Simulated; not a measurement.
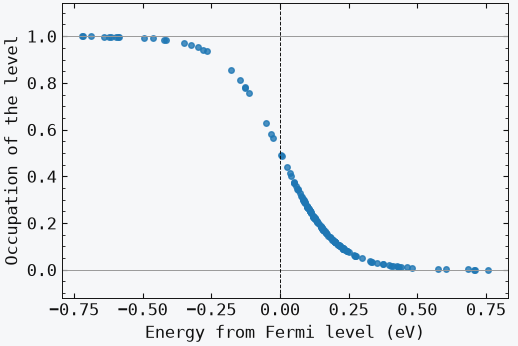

Occupations of the one-electron levels of the k mesh against their energy, from a run on ErB₆, space group P1 (No. 1), 7 atoms in the cell, with the program.

Question: Name the smearing function and its width.

Answer: Fermi-Dirac smearing with a width of 0.1 eV. The occupations stay between 0 and 1 and have long exponential tails; the slope at the Fermi level is 1/(4 × width).

The run behind this (7 atoms in its input) took 1.8 min of wall time on one thread (processor not recorded). The program was a development build.
